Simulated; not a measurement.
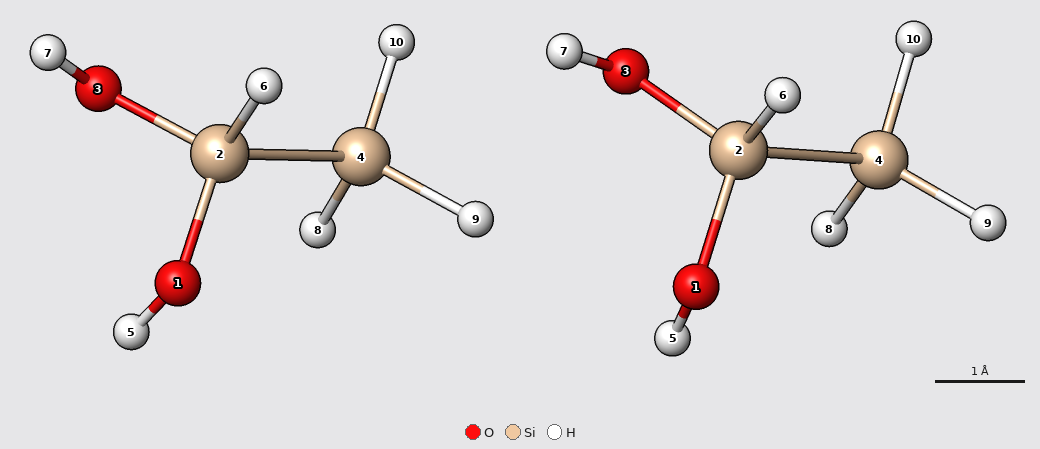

Two geometries of Si2H6O2, drawn at one scale. One is the start of a relaxation, the other its converged end. The picture is a ball-and-stick view, seen at a tilt.

Method: UKS PBE/cc-pVDZ. Set-up: collinear spin; force threshold 0.02 eV/Å; at most 50 steps.

Question: Which of the two is the end point?

Answer: The right one is the relaxed one. The run was meant to prepare an end point of a later path (hydrogen shift) calculation, from a guessed geometry; whether the relaxed structure still is that end point isn't judged here. The largest move after the best rigid fit is that of H5, 0.25 Å. Largest moves by element: H 0.25 Å, O 0.24 Å, Si 0.07 Å. Among the contacts that change: O1–Si2 1.614 → 1.706 Å, Si4–H10 1.443 → 1.509 Å, Si2–O3 1.642 → 1.705 Å, Si4–H9 1.569 → 1.511 Å. Among the angles between lasting bonds that change: Si2–O1–H5 121.2° → 112.6°, O1–Si2–O3 104.5° → 113.1°, O1–Si2–H6 109.9° → 101.8°. After 8 geometry steps the energy has fallen by 9.96 kcal/mol. The largest force component goes from 2.6 to 0.0027 eV/Å. The run took 15 s on 2 threads of Intel(R) Xeon(R) 6975P-C (Granite Rapids), with other jobs on the host, peak memory 0.19 GiB.
